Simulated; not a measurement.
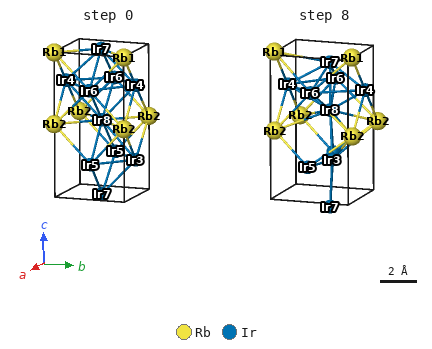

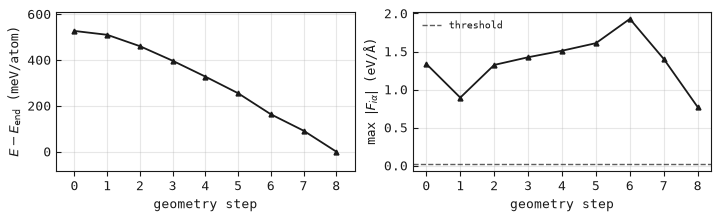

First and last geometry of a relaxation of crystalline RbIr$_{3}$ (a generated structure, set up in P1) (coarse preliminary run), with the history of the run. A ball-and-stick model of the cell of the calculation, seen slightly off an axis.

These are results of DFT PBE, scalar-relativistic, plane waves, PAW, not measurements.

The input:
```yaml
crystal:
  lattice:
    - [4.1019753075, 0.0116139731, 0.0388888969]
    - [0.0116139731, 4.1628766981, -0.0017857686]
    - [0.0777777938, -0.0035715372, 8.3483827631]
  atoms:
    - { symbol: Rb, position: [-0.0214493475, -0.0035025835, -0.005556961] }
    - { symbol: Rb, position: [0.0045124637, -0.0019343544, 0.5032814602] }
    - { symbol: Ir, position: [0.5056410207, -0.011487116, 0.2473701316] }
    - { symbol: Ir, position: [0.5219166782, -0.0034615086, 0.7626662889] }
    - { symbol: Ir, position: [0.0036208432, 0.5168986761, 0.2425739959] }
    - { symbol: Ir, position: [-0.0068443333, 0.5039318189, 0.7500443327] }
    - { symbol: Ir, position: [0.5028231114, 0.4990462457, -0.0042717098] }
    - { symbol: Ir, position: [0.4897795636, 0.5005088218, 0.5038924615] }
basis:
  ecutwfc: 420
kpoints:
  mp_grid: { grid: [6, 6, 4] }
hamiltonian:
  xc: pbe
scf:
  occupations: { method: gaussian, width: 0.2 }
  lower_state_search: "off"
output:
  forces: true
  stress: true
  eigenvalues: true
relax:
  adjacent_minimum: "off"
  f_tol: 0.025
  max_steps: 60
  cell: { stress_tol: 0.25 }
```

Command:
```bash
dft run input.yaml --threads 1 --pin off --max-ram 2048MiB --backend cpu --events-out ev --progress --plain --runs-dir out
```

Read the history and describe the run.

Answer. The run was cut off at its time limit before the relaxation converged, so the last structure is only a point on the way. The atom that moves furthest relative to the cell is Ir3 (1.59 Å roughly along −b). Largest moves by element: Ir 1.59 Å, Rb 0.35 Å. The drawn cell changes as follows: a 4.102 → 4.429 Å (+8.0 %), b 4.163 → 4.686 Å (+12.6 %), c 8.349 → 8.288 Å (−0.7 %), α 90.0° → 89.9°, β 88.9° → 90.2°, γ 89.7° → 87.3°; the volume changes by +20.5 %. Near-neighbour distances that change, for instance: Ir3–Ir7 2.990 → 5.221 Å, Ir3–Ir8 3.020 → 5.210 Å, Ir3–Ir5 3.010 → 4.678 Å, Ir3–Ir5 (another image) 3.006 → 4.454 Å. New near contacts form: Ir7–Ir8 (4.11 → 2.75 Å). The space group stays P1 (No. 1). The energy falls by 527 meV per atom in 8 geometry steps. Largest force component: 1.3 eV/Å at the start, 0.77 eV/Å at the end. Pressure: 1.74 GPa at the start and −0.14 GPa at the end.

Cost: the PBE cell relaxation behind this (8 atoms in its input) was stopped at its time limit after 5.4 min of wall time on one thread of Intel Xeon 6975P-C (Granite Rapids), with a peak memory of 0.81 GiB. The host was shared, so the time is rough. The program was a development build.
